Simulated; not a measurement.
## Σ5 (310) boundary in bcc W with O (interstitial): structure and resistance

Wanted: what the Σ5 (310) boundary in bcc W with O (interstitial) costs an interconnect.

Program: an electronic-structure code. Level of theory: plane-wave DFT, PBE, PAW files; relaxation of a bicrystal slab with its lowest layers held; PAW set soft_1, in the first sound run; inputs show where later runs differ. Results are calculated unless marked as measured.

## 1. Set-up

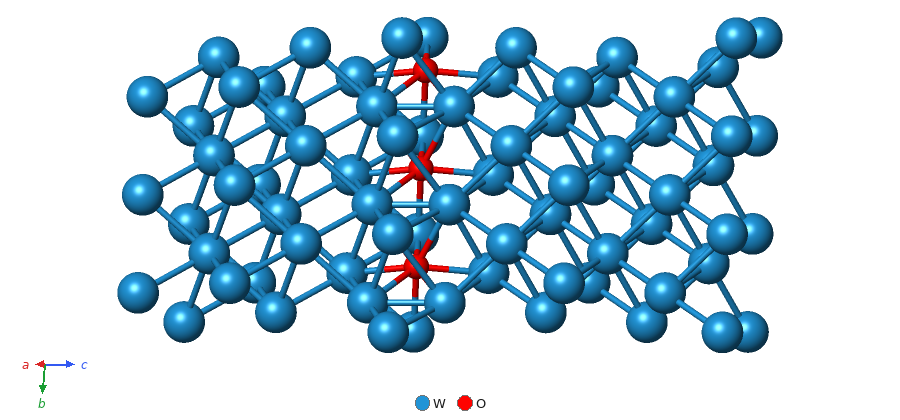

The starting structure, seen from the side, with the c axis across the page (tungsten blue, oxygen red). 1×3×1 cells are drawn. Some periodic images of atoms are drawn too.

The cell holds 20 atoms: 19 W and 1 O. Its edges and angles: a = 5.248 Å, b = 3.165 Å, c = 29.414 Å, α = 90.0°, β = 90.0°, γ = 72.5°. It derives from W. built on the (3 1 0) plane; 1 overlapping atoms removed and the grains opened by 0.4 Å. Vacuum lies along c.

## 2. Relaxing the bicrystal

The boundary is built by mirroring the lower grain in the boundary plane and removing any atoms that overlap; then the O is put in at the boundary. A thin bicrystal slab is relaxed first, with the lowest layers held and the upper grain free to shift and open.

The input, input.yaml:

```yaml
crystal:
  lattice:
    - [5.2482270683, 0.0, 0.0]
    - [0.9542231033, 3.0175184024, 0.0]
    - [0.0, 0.0, 29.4143574102]
  atoms:
    - { symbol: W, position: [0.8, 0.6000000001, 0.1699850155] }
    - { symbol: W, position: [0.2, 0.9, 0.2040091358] }
    - { symbol: W, position: [0.6, 0.2, 0.238033256] }
    - { symbol: W, position: [0.0, 0.5, 0.2720573763] }
    - { symbol: W, position: [0.4, 0.8, 0.3060814965] }
    - { symbol: W, position: [0.8, 0.1, 0.3401056168] }
    - { symbol: W, position: [0.2, 0.4, 0.3741297371] }
    - { symbol: W, position: [0.6, 0.7, 0.4081538573] }
    - { symbol: W, position: [0.0, 0.0, 0.4421779776] }
    - { symbol: O, position: [0.3333333333, 0.3333333333, 0.4506772283] }
    - { symbol: W, position: [0.6, 0.7, 0.4898008991] }
    - { symbol: W, position: [0.2, 0.4, 0.5238250193] }
    - { symbol: W, position: [0.8, 0.1, 0.5578491396] }
    - { symbol: W, position: [0.4, 0.8, 0.5918732599] }
    - { symbol: W, position: [0.0, 0.5, 0.6258973801] }
    - { symbol: W, position: [0.6, 0.2, 0.6599215004] }
    - { symbol: W, position: [0.2, 0.9, 0.6939456206] }
    - { symbol: W, position: [0.8, 0.6000000001, 0.7279697409] }
    - { symbol: W, position: [0.4, 0.3000000001, 0.7619938612] }
    - { symbol: W, position: [0.0, 1.0e-10, 0.7960179814] }
kpoints:
  mp_grid: { grid: [8, 8, 1] }
hamiltonian:
  xc: pbe
  pseudopotentials: { kind: paw, paw: { folder: soft_1 } }
scf:
  occupations: { method: fermi_dirac, width: 0.1 }
relax:
  f_tol: 0.03
  max_steps: 80
  constraints: [{ sites: [0, 1, 2] }]
```

Started as:

```
$ dft run input.yaml --threads 4 --pin off --max-ram 15360MiB --backend cpu --events-out ev --progress --plain --runs-dir out
```

Numbers of over 12 decimals in the logs are rounded to 6 here.

What it wrote:

```text
Engine: dft, aarch64-unknown-linux-gnu
Pseudopotentials: kind: paw
Pseudopotential: W, paw, valence charge 14, recommended cutoff 420 eV (normal), soft_1/W.paw
Pseudopotential: O, paw, valence charge 6, recommended cutoff 420 eV (normal), soft_1/O.paw
Functional definition: PBE
  parameter kappa = 0.804
  parameter beta = 0.066725
  exchange = pbe_x(kappa = kappa, mu = beta*pi^2/3)
  correlation = pbe_c(beta = beta)
Crystal: 20 atoms, lattice volume = 465.824 Å³
Basis set: ecut = 420 eV, 9131 PW (Γ), exchange–correlation on 72×48×400 points (8 copies of the dense FFT grid, shifted against one another)
Bands: 164, of which v1, the nominal top of the filled ones, is band 136 counted from 1 (135 counted from 0)
Symmetry: 2 space group operations
Space group: Cm (ITA 8), of the structure as read, at distance tolerance 7.8e-5 Å
k-points: 21 of 64 (time reversal used)
Non-local potential: W, projectors of the file, l = 0: 3, l = 1: 2, l = 2: 2, l = 3: 1
Non-local potential: O, projectors of the file, l = 0: 2, l = 1: 2, l = 2: 1
PAW form: soft (Blöchl's): semilocal exchange-correlation on the pseudo side does not see the compensation charge
PAW one-centre angular grid: W, 590 points (default); XC on 64 Gauss nodes
PAW one-centre angular grid: O, 110 points (default); XC on 64 Gauss nodes
Initial density: superposition of atomic densities (neutral atoms: chi_scale 0, normalization atom)
Initial wavefunctions: pseudopotential atomic-orbital guess
Functional: x = pbe(κ = 0.804, μ = 0.219515), c = pbe(β = 0.066725)
SCF iter   1: F=—  HF=-197896.684115 eV  |F-HF|=—  |Δ(HF+E_count)|=         —  Δρ=6.18e-2  dr2=1.53e2  ethr=3.10e-3  ⟨swp⟩=7.9  Hψ=15581  notcnv=0
preconditioner: auto → LDOS  [metal: Δε(μ)=0.006 eV  Ē_g=5.646 eV  σ=0.100 eV  W_gap=0.02  n_scr=116 (ndim 8)  ℏωp=18.8 eV  f_vac=0.279  D(μ)=13.09/eV (n_scr^D=90)  β→1.0]
SCF iter   2: F=—  HF=-197893.967636 eV  |F-HF|=—  |Δ(HF+E_count)|=    2.72e0  Δρ=5.29e-2  dr2=2.11e2  ethr=3.10e-3  ⟨swp⟩=5.7  Hψ=10281  notcnv=0  defer=3
SCF iter   3: F=—  HF=-197887.947419 eV  |F-HF|=—  |Δ(HF+E_count)|=    6.02e0  Δρ=1.06e-2  dr2=2.83e0  ethr=3.10e-3  ⟨swp⟩=4.6  Hψ=7991  notcnv=0  defer=7
SCF iter   4: F=—  HF=-197887.726948 eV  |F-HF|=—  |Δ(HF+E_count)|=   2.20e-1  Δρ=3.19e-3  dr2=9.02e-2  ethr=1.04e-3  ⟨swp⟩=2.9  Hψ=5535  notcnv=0  defer=3
SCF iter   5: F=—  HF=-197887.717463 eV  |F-HF|=—  |Δ(HF+E_count)|=   9.49e-3  Δρ=1.35e-3  dr2=5.46e-2  ethr=3.32e-5  ⟨swp⟩=3.4  Hψ=6500  notcnv=0  defer=3
SCF iter   6: F=—  HF=-197887.715339 eV  |F-HF|=—  |Δ(HF+E_count)|=   2.12e-3  Δρ=5.73e-4  dr2=1.26e-2  ethr=2.01e-5  ⟨swp⟩=2.0  Hψ=4556  notcnv=0  defer=2
SCF iter   7: F=—  HF=-197887.714917 eV  |F-HF|=—  |Δ(HF+E_count)|=   4.22e-4  Δρ=1.66e-4  dr2=3.28e-4  ethr=4.63e-6  ⟨swp⟩=1.8  Hψ=4298  notcnv=0  defer=2
SCF iter   8: F=—  HF=-197887.714959 eV  |F-HF|=—  |Δ(HF+E_count)|=   4.24e-5  Δρ=5.85e-5  dr2=8.31e-5  ethr=1.21e-7  ⟨swp⟩=3.3  Hψ=6655  notcnv=0  defer=2
SCF iter   9: F=-197887.714959 eV  HF=-197887.714966 eV  |F-HF|=7.03e-6  |Δ(HF+E_count)|=   6.73e-6  Δρ=2.06e-5  dr2=1.18e-5  ethr=8.27e-9  ⟨swp⟩=5.1  Hψ=11337  notcnv=0
SCF 1 converged in 9 iterations: F = -197887.714959 eV  dr2 = 1.18e-5
  greatest PAW one-centre occupation: 0.999 electrons in one spin orbital (limit 2), on the W atom at site 17 (counted from 0), in its partial waves of l = 0
relax step   1: F+E_penalty+E_count = -197887.71495864 eV  Δ(F+E_penalty+E_count) = +0.000e0 eV  max|allowed force component| = 3.857e0 eV/Å  Δτ_max = 0.0000 Å  (9 SCF iters, dr2 threshold 2.25e-5 eV, accepted)
Initial density: handed on by an earlier stage of this run
Initial wavefunctions: those handed on with the density
iter 1 solved again at ethr=8.50e-4 eV; its pass at ethr=3.10e-3 eV (dr2=2.31e0 eV) is discarded
SCF iter   1: F=—  HF=-197888.938909 eV  |F-HF|=—  |Δ(HF+E_count)|=         —  Δρ=1.47e-2  dr2=2.41e0  ethr=8.50e-4  ⟨swp⟩=1.8  Hψ=12548  notcnv=0
preconditioner: auto → LDOS  [metal: Δε(μ)=0.008 eV  Ē_g=5.227 eV  σ=0.100 eV  W_gap=0.02  n_scr=116 (ndim 8)  ℏωp=18.8 eV  f_vac=0.287  D(μ)=13.65/eV (n_scr^D=94)  β→1.0]
SCF iter   2: F=—  HF=-197888.810049 eV  |F-HF|=—  |Δ(HF+E_count)|=   1.29e-1  Δρ=7.29e-3  dr2=7.87e-1  ethr=8.50e-4  ⟨swp⟩=4.5  Hψ=6777  notcnv=0  defer=2
SCF iter   3: F=—  HF=-197888.665146 eV  |F-HF|=—  |Δ(HF+E_count)|=   1.45e-1  Δρ=1.91e-3  dr2=4.78e-2  ethr=2.89e-4  ⟨swp⟩=3.4  Hψ=7768  notcnv=0  defer=3
SCF iter   4: F=—  HF=-197888.655993 eV  |F-HF|=—  |Δ(HF+E_count)|=   9.15e-3  Δρ=4.39e-4  dr2=2.56e-3  ethr=1.76e-5  ⟨swp⟩=2.4  Hψ=5425  notcnv=0  defer=3
SCF iter   5: F=—  HF=-197888.656258 eV  |F-HF|=—  |Δ(HF+E_count)|=   2.65e-4  Δρ=1.45e-4  dr2=3.62e-4  ethr=9.41e-7  ⟨swp⟩=2.2  Hψ=5557  notcnv=0  defer=3
SCF iter   6: F=-197888.656272 eV  HF=-197888.656301 eV  |F-HF|=2.91e-5  |Δ(HF+E_count)|=   4.32e-5  Δρ=5.80e-5  dr2=5.26e-5  ethr=3.68e-8  ⟨swp⟩=3.1  Hψ=12983  notcnv=0
SCF 2 converged in 6 iterations: F = -197888.656272 eV  dr2 = 5.26e-5
  greatest PAW one-centre occupation: 0.999 electrons in one spin orbital (limit 2), on the W atom at site 2 (counted from 0), in its partial waves of l = 0
relax step   2: F+E_penalty+E_count = -197888.65627237 eV  Δ(F+E_penalty+E_count) = -9.413e-1 eV  max|allowed force component| = 1.224e0 eV/Å  Δτ_max = 0.1949 Å  (6 SCF iters, dr2 threshold 1.00e-4 eV, accepted)
iter 1 solved again at ethr=2.87e-3 eV; its pass at ethr=3.10e-3 eV (dr2=7.81e0 eV) is discarded
SCF iter   1: F=—  HF=-197889.122310 eV  |F-HF|=—  |Δ(HF+E_count)|=         —  Δρ=1.76e-2  dr2=7.72e0  ethr=2.87e-3  ⟨swp⟩=1.0  Hψ=12968  notcnv=0  defer=1
preconditioner: auto → LDOS  [metal: Δε(μ)=0.019 eV  Ē_g=5.168 eV  σ=0.100 eV  W_gap=0.05  n_scr=116 (ndim 8)  ℏωp=18.8 eV  f_vac=0.281  D(μ)=13.65/eV (n_scr^D=94)  β→1.0]
SCF iter   2: F=—  HF=-197888.987911 eV  |F-HF|=—  |Δ(HF+E_count)|=   1.34e-1  Δρ=5.74e-3  dr2=4.97e-1  ethr=2.84e-3  ⟨swp⟩=2.6  Hψ=4774  notcnv=0  defer=2
SCF iter   3: F=—  HF=-197888.948475 eV  |F-HF|=—  |Δ(HF+E_count)|=   3.94e-2  Δρ=3.66e-3  dr2=2.29e-1  ethr=1.83e-4  ⟨swp⟩=3.2  Hψ=8151  notcnv=0  defer=5
SCF iter   4: F=—  HF=-197888.913368 eV  |F-HF|=—  |Δ(HF+E_count)|=   3.51e-2  Δρ=1.28e-3  dr2=2.02e-2  ethr=8.42e-5  ⟨swp⟩=2.0  Hψ=4935  notcnv=0  defer=5
SCF iter   5: F=—  HF=-197888.909930 eV  |F-HF|=—  |Δ(HF+E_count)|=   3.44e-3  Δρ=2.73e-4  dr2=8.92e-4  ethr=7.42e-6  ⟨swp⟩=2.0  Hψ=5127  notcnv=0  defer=3
SCF iter   6: F=—  HF=-197888.909782 eV  |F-HF|=—  |Δ(HF+E_count)|=   1.48e-4  Δρ=8.87e-5  dr2=1.11e-4  ethr=3.28e-7  ⟨swp⟩=2.6  Hψ=6279  notcnv=0  defer=3
SCF iter   7: F=-197888.909769 eV  HF=-197888.909773 eV  |F-HF|=3.84e-6  |Δ(HF+E_count)|=   9.44e-6  Δρ=2.41e-5  dr2=7.43e-6  ethr=3.44e-8  ⟨swp⟩=3.0  Hψ=12544  notcnv=0
SCF 3 converged in 7 iterations: F = -197888.909769 eV  dr2 = 7.43e-6
relax step   3: F+E_penalty+E_count = -197888.90976878 eV  Δ(F+E_penalty+E_count) = -2.535e-1 eV  max|allowed force component| = 8.445e-1 eV/Å  Δτ_max = 0.1953 Å  (7 SCF iters, dr2 threshold 9.37e-5 eV, accepted)
[...]
relax step   4: F+E_penalty+E_count = -197889.08744343 eV  Δ(F+E_penalty+E_count) = -1.777e-1 eV  max|allowed force component| = 3.914e-1 eV/Å  Δτ_max = 0.1949 Å  (5 SCF iters, dr2 threshold 7.18e-5 eV, accepted)
[...]
relax step   5: F+E_penalty+E_count = -197889.12514462 eV  Δ(F+E_penalty+E_count) = -3.770e-2 eV  max|allowed force component| = 4.702e-1 eV/Å  Δτ_max = 0.1978 Å  (5 SCF iters, dr2 threshold 3.29e-5 eV, accepted)
[...]
relax step   6: F+E_penalty+E_count = -197889.15205886 eV  Δ(F+E_penalty+E_count) = -2.691e-2 eV  max|allowed force component| = 3.674e-1 eV/Å  Δτ_max = 0.1285 Å  (5 SCF iters, dr2 threshold 4.75e-5 eV, accepted)
[...]
relax step   7: F+E_penalty+E_count = -197889.16133370 eV  Δ(F+E_penalty+E_count) = -9.275e-3 eV  max|allowed force component| = 1.619e-1 eV/Å  Δτ_max = 0.0599 Å  (6 SCF iters, dr2 threshold 8.24e-5 eV, accepted)
[...]
relax step   8: F+E_penalty+E_count = -197889.16327001 eV  Δ(F+E_penalty+E_count) = -1.936e-3 eV  max|allowed force component| = 2.164e-2 eV/Å  Δτ_max = 0.0138 Å  (4 SCF iters, dr2 threshold 5.09e-6 eV, accepted)
iter 1 solved again at ethr=1.37e-9 eV; its pass at ethr=3.10e-3 eV (dr2=3.73e-6 eV) is discarded
SCF iter   1: F=—  HF=-197889.163339 eV  |F-HF|=—  |Δ(HF+E_count)|=         —  Δρ=2.18e-5  dr2=3.73e-6  ethr=1.37e-9  ⟨swp⟩=1.3  Hψ=8155  notcnv=0  defer=3
preconditioner: auto → LDOS  [metal: Δε(μ)=0.004 eV  Ē_g=5.176 eV  σ=0.100 eV  W_gap=0.01  n_scr=116 (ndim 8)  ℏωp=18.8 eV  f_vac=0.279  D(μ)=12.56/eV (n_scr^D=82)  β→1.0]
SCF iter   2: F=—  HF=-197889.163273 eV  |F-HF|=—  |Δ(HF+E_count)|=   6.60e-5  Δρ=1.67e-5  dr2=3.82e-6  ethr=1.37e-9  ⟨swp⟩=2.1  Hψ=6132  notcnv=0  defer=3
SCF iter   3: F=—  HF=-197889.163272 eV  |F-HF|=—  |Δ(HF+E_count)|=   6.73e-7  Δρ=4.14e-6  dr2=2.28e-7  ethr=1.37e-9  ⟨swp⟩=2.1  Hψ=5600  notcnv=0  defer=3
SCF iter   4: F=-197889.163272 eV  HF=-197889.163272 eV  |F-HF|=1.32e-8  |Δ(HF+E_count)|=   3.78e-8  Δρ=1.33e-6  dr2=2.12e-8  ethr=3.68e-11  ⟨swp⟩=5.3  Hψ=11875  notcnv=0
SCF 9 converged in 4 iterations: F = -197889.163272 eV  dr2 = 2.12e-8
relax step   9: F+E_penalty+E_count = -197889.16327239 eV  Δ(F+E_penalty+E_count) = -2.372e-6 eV  max|allowed force component| = 2.165e-2 eV/Å  Δτ_max = 0.0000 Å  (4 SCF iters, accepted)
SCF converged after 4 iterations
Free energy (F): -197889.163272 eV
Harris-Foulkes:  -197889.163272 eV  (|F-HF|=1.32e-8)
Internal energy: -197888.744617 eV  (E = F + TS)
E sigma→0 (E₀):  -197888.953945 eV
Entropy (-TS):   -0.418656 eV (-20.933 meV/atom)
Fermi energy:    13.315202 eV
--- Per-component energies (eV) ---
  E_band       = -3975.001116
  E_kinetic    = 8165.765310
  E_local      = -236925.482316  (includes V_loc(G=0)·N_el)
  E_nonlocal   = -425.434273
  E_hartree    = 116404.594606
  E_xc         = -5145.077606
  E_vxc        = -4469.868170  (∫ρ·V_xc dr)
  E_paw        = -163140.825077  (= ΣΔE_a)
  E_vpaw       = -3129.151285  (= ΣTr[D̂ρ^β])
  E_aug_tail   = 0.003581  (compensation charges beyond the density's cutoff)
  E_ewald      = 83177.711157
  E_smearing   = -0.418656  (= −TS)
  E_closure    = 0.000000  (closes the sum)
  Σ components = -197889.163272   (vs F -197889.163272, Δ=0.00e0)
--- Forces (eV/Å), atoms counted from 1 ---
  atom   1  W      0.36636034    -0.11585331     1.90823120
  atom   2  W     -0.55904858     0.17678668    -0.79991068
  atom   3  W      0.19038831    -0.06020607    -1.11574736
  atom   4  W     -0.00272105     0.00086047    -0.01367513
  atom   5  W     -0.00352269     0.00111397     0.02165116
  atom   6  W      0.01031139    -0.00326075     0.00856162
  atom   7  W     -0.01376565     0.00435308     0.00510771
  atom   8  W      0.00275974    -0.00087271    -0.00688780
  atom   9  W      0.00601724    -0.00190282    -0.00620716
  atom  10  O      0.00452048    -0.00142950    -0.01097941
  atom  11  W     -0.00900689     0.00284823     0.00707188
  atom  12  W      0.00369814    -0.00116945    -0.00147150
  atom  13  W      0.00443772    -0.00140333    -0.00891145
  atom  14  W     -0.00656082     0.00207471     0.00246227
  atom  15  W      0.00362741    -0.00114709     0.00542714
  atom  16  W      0.00288920    -0.00091365    -0.00468000
  atom  17  W     -0.00047399     0.00014989     0.00114161
  atom  18  W     -0.00325720     0.00103002    -0.00011797
  atom  19  W     -0.00067275     0.00021274     0.00385868
  atom  20  W      0.00405489    -0.00128227     0.00512829
  max |Σ_I F_I| component: 5.31e-5 eV/Å
--- Relaxed structure (9 steps of the walk, 9 accepted, 0 SCFs on fresh bases) ---
  F+E_penalty+E_count = -197889.16327239 eV   max|allowed force component| = 2.165e-2 eV/Å
  atoms:
    - { symbol: W, position: [0.800000, 0.600000, 0.169985] }
    - { symbol: W, position: [0.200000, 0.900000, 0.204009] }
    - { symbol: W, position: [0.600000, 0.2, 0.238033256] }
    - { symbol: W, position: [0.00301288, 0.498494, 0.271366] }
    - { symbol: W, position: [0.401310, 0.799345, 0.305997] }
    - { symbol: W, position: [0.805789, 0.097106, 0.340804] }
    - { symbol: W, position: [0.198131, 0.400935, 0.376025] }
    - { symbol: W, position: [0.614054, 0.692973, 0.405283] }
    - { symbol: W, position: [-0.035326, 0.017663, 0.452161] }
    - { symbol: O, position: [0.241307, 0.379346, 0.451791] }
    - { symbol: W, position: [0.617887, 0.691056, 0.500089] }
    - { symbol: W, position: [0.203304, 0.398348, 0.528148] }
    - { symbol: W, position: [0.810028, 0.094986, 0.564115] }
    - { symbol: W, position: [0.404440, 0.797780, 0.599149] }
    - { symbol: W, position: [0.00922849, 0.495386, 0.632819] }
    - { symbol: W, position: [0.611659, 0.194171, 0.667229] }
    - { symbol: W, position: [0.210724, 0.894638, 0.701293] }
    - { symbol: W, position: [0.806612, 0.596694, 0.736426] }
    - { symbol: W, position: [0.401538, 0.299231, 0.770506] }
    - { symbol: W, position: [0.021435, -0.010718, 0.798121] }
```

It took 6.8 min on 4 threads of Arm Neoverse V1, shared host; peak memory 2.3 GiB.

The steps of the relaxation:

```
step  energy less that of the first step (eV)  largest force component (eV/Å)
   1                                   0.0000                          3.8575
   2                                  -0.9413                          1.2242
   3                                  -1.1948                          0.8445
   4                                  -1.3725                          0.3914
   5                                  -1.4102                          0.4702
   6                                  -1.4371                          0.3674
   7                                  -1.4464                          0.1619
   8                                  -1.4483                          0.0216
   9                                  -1.4483                          0.0217
```

The run keeps the 2 symmetry operations that it works with, so distortions that break them were not tested.

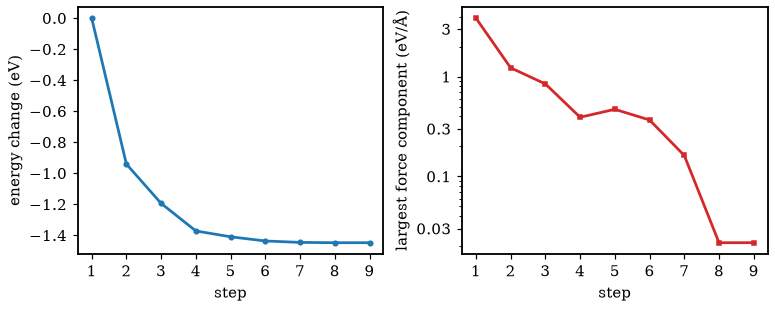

Energy and largest force along the relaxation.

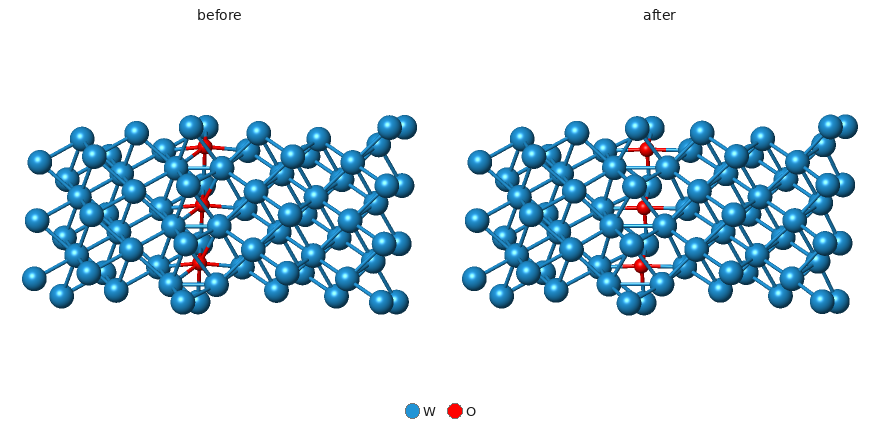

The structure before and after the relaxation, drawn at the same scale.

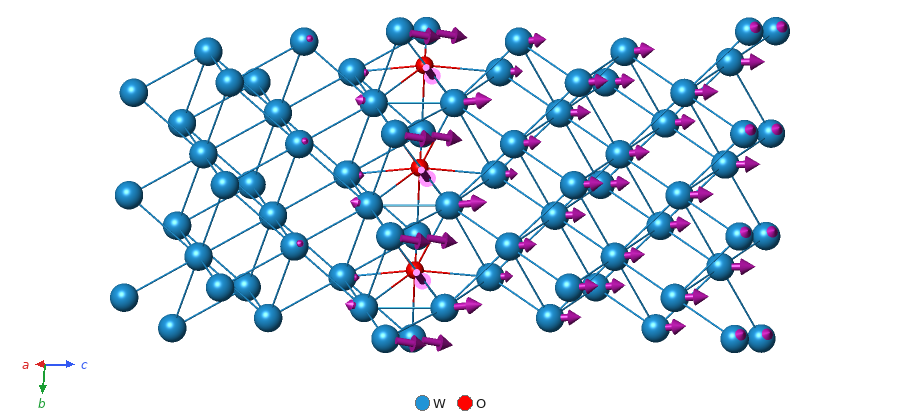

Displacements in the relaxation, exaggerated; the longest in the cell stands for 0.46 Å. 1×3×1 cells are drawn. Some periodic images of atoms are drawn too.

The atoms that moved most (Å):

```
atom      dx      dy     dz  length
 O10  -0.439   0.139  0.033   0.462
  W9  -0.169   0.053  0.294   0.343
 W11   0.085  -0.027  0.303   0.316
 W18   0.032  -0.010  0.249   0.251
 W19   0.007  -0.002  0.250   0.250
 W16   0.056  -0.018  0.215   0.223
 W17   0.051  -0.016  0.216   0.223
 W14   0.021  -0.007  0.214   0.215
```

The relaxed structure:

```cif
data_structure
_symmetry_space_group_name_H-M 'P 1'
_symmetry_Int_Tables_number 1
_cell_length_a 5.2482
_cell_length_b 3.1648
_cell_length_c 29.4144
_cell_angle_alpha 90.000
_cell_angle_beta 90.000
_cell_angle_gamma 72.452
_cell_volume 465.82
loop_
_atom_site_label
_atom_site_type_symbol
_atom_site_fract_x
_atom_site_fract_y
_atom_site_fract_z
_atom_site_occupancy
W1 W 0.80000 0.60000 0.16999 1
W2 W 0.20000 0.90000 0.20401 1
W3 W 0.60000 0.20000 0.23803 1
W4 W 0.00301 0.49849 0.27137 1
W5 W 0.40131 0.79935 0.30600 1
W6 W 0.80579 0.09711 0.34080 1
W7 W 0.19813 0.40093 0.37603 1
W8 W 0.61405 0.69297 0.40528 1
W9 W 0.96467 0.01766 0.45216 1
O10 O 0.24131 0.37935 0.45179 1
W11 W 0.61789 0.69106 0.50009 1
W12 W 0.20330 0.39835 0.52815 1
W13 W 0.81003 0.09499 0.56411 1
W14 W 0.40444 0.79778 0.59915 1
W15 W 0.00923 0.49539 0.63282 1
W16 W 0.61166 0.19417 0.66723 1
W17 W 0.21072 0.89464 0.70129 1
W18 W 0.80661 0.59669 0.73643 1
W19 W 0.40154 0.29923 0.77051 1
W20 W 0.02144 0.98928 0.79812 1
```

Numbers from this step:

```
free energy             : -197889.1633 eV
energy at zero smearing : -197888.9539 eV
Fermi energy            : 13.32 eV
```

The largest force component on a free atom ends at 0.022 eV/Å, under the tolerance of 0.03, after 9 steps.

[end of part 1 of 2]

[Logs are printed without paths, hosts, clocks, repeated set-up lines and the standing remarks that a program may print on its own settings, such as how far it seeks lower states.]

[Hosts, paths, dates, database ids (printed as entryN), source tags and the programs' standing remarks are cut or masked in the printed files.]
